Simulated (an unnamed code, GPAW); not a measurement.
# Geometry or basis: what sets the conductance of a Pt chain with one Al atom in line, part 2 of 4

Wanted: T(E) of a Pt chain with one Al atom in line at a relaxed geometry in two programs, beside the unrelaxed structure.

GPAW 26.7.0 and the unnamed code; unnamed-code plane waves; relaxation of the junction with the lead ends held (the session's first sound run).

So far. Step 2 (Relaxation): The relaxation lowered the energy of the cell by 0.486 eV.

### 3. Plane waves, PBE

A plane-wave run comes first: its basis does not favour the atoms, so it serves as the reference for the orbital bases.

This step: unnamed-code plane waves; Landauer transmission by layers, zero bias (unnamed code).

Contents of input.yaml:

```yaml
crystal:
  lattice:
    - [9.0, 0.0, 0.0]
    - [0.0, 9.0, 0.0]
    - [0.0, 0.0, 40.6794]
  atoms:
    - { symbol: Pt, position: [0.5, 0.5, 0.0294989602] }
    - { symbol: Pt, position: [0.5, 0.5, 0.0884968805] }
    - { symbol: Pt, position: [0.5, 0.5, 0.1474948008] }
    - { symbol: Pt, position: [0.5, 0.5, 0.2064927211] }
    - { symbol: Pt, position: [0.5, 0.5, 0.2654906415] }
    - { symbol: Pt, position: [0.5, 0.5, 0.3244885618] }
    - { symbol: Pt, position: [0.5221570996, 0.5468200448, 0.3831412849] }
    - { symbol: Pt, position: [0.4755924963, 0.455880726, 0.4415984017] }
    - { symbol: Al, position: [0.5009276591, 0.5001038902, 0.4999264058] }
    - { symbol: Pt, position: [0.5063441328, 0.4501374928, 0.5582964233] }
    - { symbol: Pt, position: [0.5004611021, 0.5514314774, 0.6168371803] }
    - { symbol: Pt, position: [0.5, 0.5, 0.6755114382] }
    - { symbol: Pt, position: [0.5, 0.5, 0.7345093585] }
    - { symbol: Pt, position: [0.5, 0.5, 0.7935072789] }
    - { symbol: Pt, position: [0.5, 0.5, 0.8525051992] }
    - { symbol: Pt, position: [0.5, 0.5, 0.9115031195] }
    - { symbol: Pt, position: [0.5, 0.5, 0.9705010398] }
kpoints:
  mp_grid: { grid: [1, 1, 2] }
hamiltonian:
  xc: pbe
scf:
  occupations: { method: fermi_dirac, width: 0.1 }
output:
  transmission:
    leads: [[0, 1]]
    e_range: [-2, 2]
    de: 0.025
    kmesh: [1, 1]
    reduced_basis: true
  write_potential: true
  write_density: true
  volumetric_format: npy
  elf: true
```

Started as:

```console
$ dft run input.yaml --threads 4 --pin off --max-ram 8192MiB --backend cpu --events-out ev --progress --plain --runs-dir out
```

Numbers of over 12 decimals in the logs are rounded to 6 here.

Log:

```text
[...]
Crystal: 17 atoms, lattice volume = 3295.031 Å³
Basis set: ecut = 420 eV, 64267 PW (Γ)
Bands: 175, of which v1, the nominal top of the filled ones, is band 146 counted from 1 (145 counted from 0)
Symmetry: 1 space group operations
[...]
k-points: 2
[...]
SCF iter   1: F=—  HF=-200864.492835 eV  |F-HF|=—  |Δ(HF+E_count)|=         —  Δρ=9.95e-3  dr2=3.89e1  ethr=1.77e-3  ⟨swp⟩=6.5  Hψ=1349  notcnv=0  defer=15
[...]
SCF iter  12: F=-200864.113168 eV  HF=-200864.113168 eV  |F-HF|=4.63e-9  |Δ(HF+E_count)|=  8.44e-10  Δρ=3.77e-7  dr2=1.05e-8  ethr=3.44e-11  ⟨swp⟩=13.5  Hψ=977  notcnv=0
SCF 1 converged in 12 iterations: F = -200864.113168 eV  dr2 = 1.05e-8
[...]
transmission: 51 of 306 steps passed
transmission: 102 of 306 steps passed
[...]
transmission: 306 of 306 steps passed
WARN: The output density's exchange-correlation potential varies sharply where the density is thin. Do not read a vacuum level from v_tot or v_xc, or from such a field of the output density. On a cell that repeats whose density bears no net charge and no dipole along the vacuum's axis use v_es (v_loc + v_h of the components); under efield.dipole_correction with no amplitude use v_es + v_field, which holds any externa [...]
SCF converged after 12 iterations
Free energy (F): -200864.113168 eV
[...]
Internal energy: -200863.024489 eV  (E = F + TS)
E sigma→0 (E₀):  -200863.568829 eV
Entropy (-TS):   -1.088679 eV (-64.040 meV/atom)
Fermi energy:    -3.832453 eV
[...]
--- Band table (eV) ---
  k-point 0: bands = [... 142 lower, -4.0009, -3.9901, -3.9102, -3.8172, -3.7879, -3.6675, -3.6597, -3.6381, ... 25 higher]
  k-point 1: bands = [... 142 lower, -4.0281, -3.9842, -3.9685, -3.8417, -3.7335, -3.6863, -3.6668, -3.5726, ... 25 higher]
--- Transmission ---
  basis      : 717 plane waves across, 51 finite elements along
  points     : 1, standing for a mesh of 1 x 1
  filling    : by the input's occupations and mesh, since the crystals that have channels conduct as metals do. If one of these is a semiconductor, that mesh has misplaced its level
  energies   : 161 from -2.000000 to 2.000000 eV about the Fermi level, 0.025000 eV apart; the leads are filled to 0.000000 eV, and channels, transmission and decay are at 0.000000 eV
  crystal 0  : Pt1, at the sites [0, 1], period 2.4000 Å, over 28.80 Å; its Hamiltonian steps by up to 2.8 meV
    offset         : up to 0.0000 Å between an atom of the period and one for which it stands
    filled         : 2.3 meV over the level at which it is neutral
    channels       : 4.000000e0 a spin
    conductance    : 3.8262e14 S/m² at 300 K; may be off by some 0.0 % by where its bands' edges are placed, 0.0 % from the distance to neutral
  junction   : crystal 0 to crystal 0, 0.70 to 38.98 Å
    transmission   : 1.018399e0 a spin
    error estimate : 2.427339e-4 a spin from the reduction of the transverse basis, at the most 2.790465e-3 at -1.375000 eV
    conductance    : 9.7448e13 S/m² at 300 K (9.7448e13 on every other energy)
    error estimate : 0.0 % from the energy spacing and 0.0 % from band edges of the leads and from resonances (wavevectors taken as independent; lower de), 0.0 % from the reduction of the transverse basis, 0.3 % from the steps of its leads' Hamiltonians or their offsets (lay more layers), 0.1 % from the distance to neutral
    resistance     : 7.6483e-3 Ω µm² beyond half of each lead's own
```

Elapsed: 2 min, on 4 threads of Arm Neoverse V2, shared host; peak memory 5 GiB.

In the SCF lines HF is the Harris–Foulkes energy and dr2 the Hartree energy of the density residual, in eV; the loop may stop once dr2 is under the threshold and the program's other checks hold. Hψ counts applications of the Hamiltonian.

This step gave:

| Quantity | Value |
| --- | --- |
| free energy | -200864.1132 eV |
| lead level | 0 eV from the Fermi level |
| transmission at the Fermi level (one spin) | 1.018 |
| open channels of the lead at the Fermi level (one spin) | 4 |
| step of the potential along the lead | 2.8 meV |
| offset of the lead | 0 Å |
| filling of the lead less its bulk value, in size | 2.3 meV |
| conductance | 1.019 G₀ |

One spin. The transmission, zone mean by energy, zero at the Fermi level:

```
energy (eV)  transmission, zone mean
    -2.0000                     1.01
    -1.7500                     1.03
    -1.5000                     1.16
    -1.3250                     1.20
    -1.2500                     1.18
    -1.0000                     1.11
    -0.7500                     1.28
    -0.6000                     1.38
    -0.5000                     1.29
    -0.4000                     1.43
    -0.2500                     1.18
     0.0000                     1.02
     0.2500                    0.906
     0.5000                    0.905
     0.7500                    0.862
     1.0000                    0.648
     1.2500                    0.625
     1.5000                    0.641
     1.7500                    0.702
     2.0000                    0.907
```

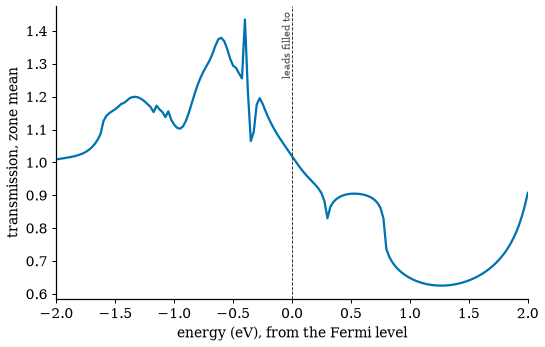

Transmission, zone mean, plotted against energy.

One spin. Table of open channels, zone mean by energy, zero at the Fermi level:

```
energy (eV)  open channels, zone mean
     -2.000                         3
     -1.800                         3
     -1.600                         4
     -1.400                         6
     -1.200                         6
     -1.000                         6
     -0.800                         6
     -0.600                         6
     -0.400                         4
     -0.200                         4
      0.000                         4
      0.200                         4
      0.400                         3
      0.600                         3
      0.800                         1
      1.000                         1
      1.200                         1
      1.400                         1
      1.600                         1
      1.800                         1
      2.000                         1
```

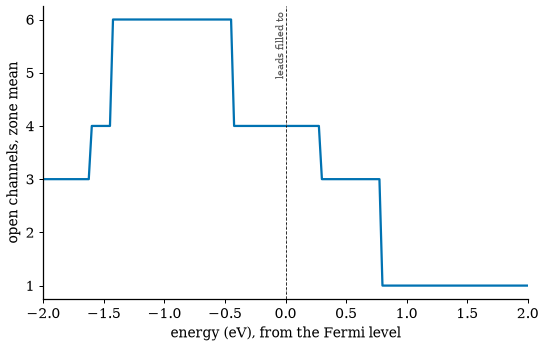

Open channels, zone mean, plotted against energy.

Crystal 0, spin -, k parallel (0, 0); distinct values, listed up to 1.5 1/Å. The Im kz of the slowest decaying states by energy, zero at the Fermi level:

```
energy (eV)  decay 1 (Å⁻¹)  decay 2 (Å⁻¹)  decay 3 (Å⁻¹)  decay 4 (Å⁻¹)
    -2.0000          0.385          0.609          0.610           1.40
    -1.7500          0.234          0.463          0.464           1.37
    -1.5000          0.205          0.206           1.35           1.35
    -1.2500           1.33           1.33           1.36           1.47
    -1.0000           1.30           1.30           1.33           1.44
    -0.7500           1.28           1.28           1.31           1.42
    -0.5000           1.25           1.25           1.28           1.40
    -0.2500          0.318          0.318           1.23           1.23
     0.0000          0.474          0.474           1.20           1.23
     0.2500          0.575          0.575           1.17           1.17
     0.5000          0.199          0.651          0.651           1.15
     0.7500          0.294          0.710           1.12           1.14
     1.0000          0.117          0.118          0.360          0.759
     1.2500          0.165          0.165          0.412          0.800
     1.5000          0.194          0.195          0.454          0.836
     1.7500          0.213          0.214          0.489          0.866
     2.0000          0.224          0.224          0.519          0.893
```

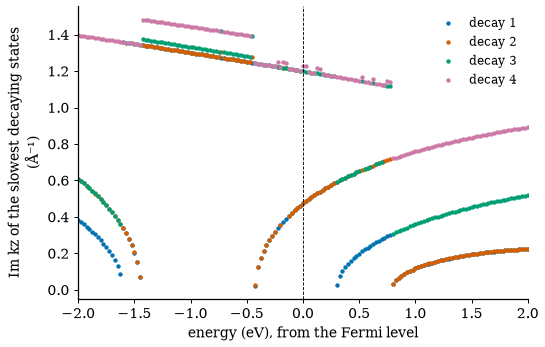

Im kz of the slowest decaying states against energy.

Crystal 0, spin -, k parallel (0, 0). Re kz of states that move upwards against energy, zero at the Fermi level:

```
energy (eV)  channel 1 (Å⁻¹)  channel 2 (Å⁻¹)  channel 3 (Å⁻¹)  channel 4 (Å⁻¹)  channel 5 (Å⁻¹)  channel 6 (Å⁻¹)
    -2.0000           -0.639           -0.638            0.728                -                -                -
    -1.7500           -0.589           -0.589            0.753                -                -                -
    -1.5000           -0.541           -0.541            0.200            0.780                -                -
    -1.2500           -0.495           -0.494            0.370            0.392            0.393            0.809
    -1.0000           -0.449           -0.449            0.485            0.622            0.622            0.841
    -0.7500           -0.403           -0.403            0.576            0.829            0.829            0.878
    -0.5000           -0.357           -0.357            0.653            0.924             1.09             1.09
    -0.2500           -0.310           -0.310            0.715            0.984                -                -
     0.0000           -0.261           -0.261            0.766             1.07                -                -
     0.2500           -0.208           -0.208            0.807             1.21                -                -
     0.5000           -0.147           -0.146            0.840                -                -                -
     0.7500          -0.0495          -0.0478            0.869                -                -                -
     1.0000            0.895                -                -                -                -                -
     1.2500            0.919                -                -                -                -                -
     1.5000            0.942                -                -                -                -                -
     1.7500            0.964                -                -                -                -                -
     2.0000            0.985                -                -                -                -                -
```

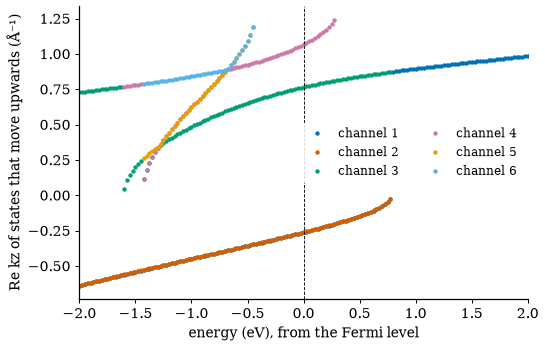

Re kz of states that move upwards, plotted against energy.

The electrostatic potential energy of an electron (with the applied field's), less the Fermi level, planar mean oscillates, so the rows of the table below give means over windows of 2.4 Å about each position, cut where the curve ends. Its first 14 maxima inside the range that stand out by 2 % of the span (Å: eV): 2.4: 5.72, 4.8: 5.71, 7.2: 5.71, 9.6: 5.69, 12.0: 5.68, 14.4: 5.63, 16.8: 5.43, 19.1: 5.10, 21.6: 5.10, 23.9: 5.43, 26.3: 5.63, 28.7: 5.68, 31.1: 5.69, 33.5: 5.71. Its first 14 minima: 1.1: 3.76, 3.5: 3.75, 5.9: 3.76, 8.3: 3.74, 10.7: 3.72, 13.1: 3.71, 15.5: 3.63, 17.9: 3.42, 20.3: 4.03, 22.7: 3.42, 25.1: 3.63, 27.5: 3.71, 29.9: 3.72, 32.3: 3.74.

Electrostatic potential energy of an electron (with the applied field's), less the Fermi level, planar mean against z; means over each step:

```
z (Å)  electrostatic potential energy of an electron (with the applied field's), less the Fermi level, planar mean (eV)
 1.20                                                                                                              4.76
 3.60                                                                                                              4.75
 6.00                                                                                                              4.76
 8.40                                                                                                              4.74
10.80                                                                                                              4.72
13.20                                                                                                              4.70
15.60                                                                                                              4.61
18.00                                                                                                              4.39
20.40                                                                                                              4.47
22.80                                                                                                              4.41
25.20                                                                                                              4.62
27.60                                                                                                              4.71
30.00                                                                                                              4.72
32.40                                                                                                              4.74
34.80                                                                                                              4.76
37.20                                                                                                              4.75
39.60                                                                                                              4.64
```

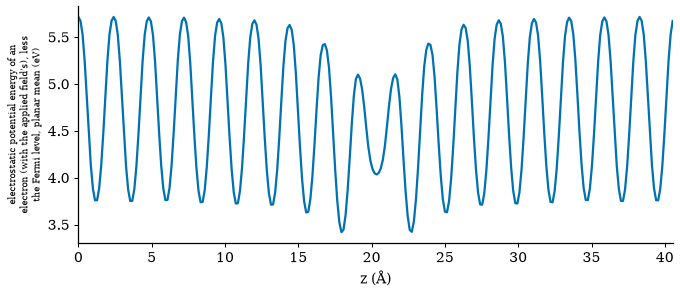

Electrostatic potential energy of an electron (with the applied field's), less the Fermi level, planar mean against z.

The valence density, planar mean oscillates, so the rows of the table below give means over windows of 2.4 Å about each position, cut where the curve ends. Its first 14 maxima inside the range that stand out by 2 % of the span (Å: e/Å³): 1.1: 0.196, 3.5: 0.196, 5.9: 0.197, 8.3: 0.197, 10.7: 0.197, 13.1: 0.197, 15.5: 0.197, 17.9: 0.197, 22.7: 0.197, 25.1: 0.197, 27.5: 0.197, 29.9: 0.197, 32.3: 0.197, 34.7: 0.197. Its first 14 minima: 2.4: 0.0225, 4.8: 0.0224, 7.2: 0.0225, 9.6: 0.0225, 12.0: 0.0226, 14.4: 0.0228, 16.8: 0.0214, 20.3: 0.0103, 23.9: 0.0213, 26.3: 0.0228, 28.7: 0.0226, 31.1: 0.0225, 33.5: 0.0225, 35.9: 0.0224.

Valence density, planar mean against z; means over each step:

```
z (Å)  valence density, planar mean (e/Å³)
 1.20                               0.0926
 3.60                               0.0926
 6.00                               0.0926
 8.40                               0.0926
10.80                               0.0926
13.20                               0.0927
15.60                               0.0929
18.00                               0.0934
20.40                               0.0142
22.80                               0.0934
25.20                               0.0929
27.60                               0.0926
30.00                               0.0926
32.40                               0.0926
34.80                               0.0926
37.20                               0.0926
39.60                                0.101
```

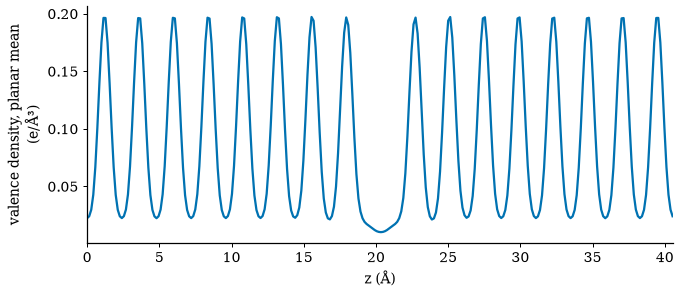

Valence density, planar mean, plotted against z.

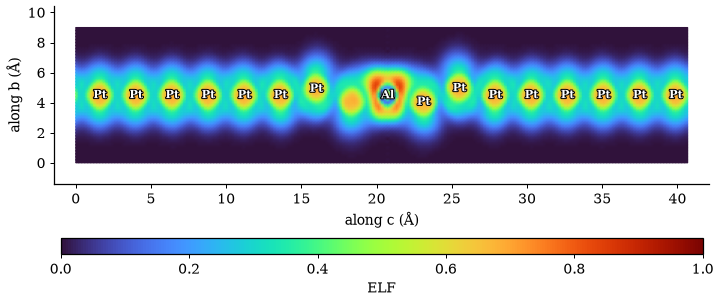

ELF in the cb plane at fractional x = 0.500, with atoms of Pt and Al within 0.2 Å of it. It is the smooth field of the valence electrons, not physical close to the nuclei.

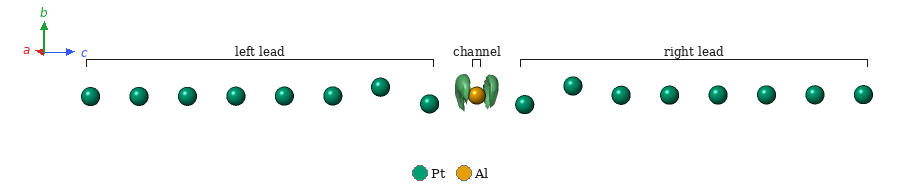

Surface of ELF = 0.76.

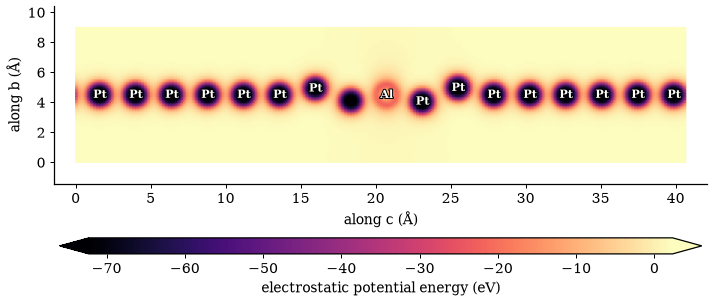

Electrostatic potential energy in the cb plane at fractional x = 0.500, with atoms of Pt and Al within 0.2 Å of it. With pseudopotentials it is smooth inside the atoms' cores, unlike the true potential.

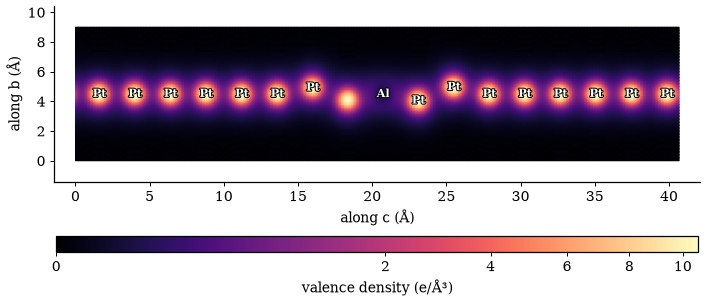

Valence density in the cb plane at fractional x = 0.500, with atoms of Pt and Al within 0.2 Å of it. It is the smooth field of the valence electrons, not physical close to the nuclei. The colour scale is stretched toward low values.

T at the Fermi level is 1.02 of 4 open channels a spin, without spin-orbit coupling, which is large for these atoms.

[end of part 2 of 4]

[Logs are printed without paths, hosts, clocks, repeated set-up lines and the standing remarks that a program may print on its own settings, such as how far it seeks lower states.]

[Hosts, paths, dates, database ids (printed as entryN), source tags and the programs' standing remarks are cut or masked in the printed files.]
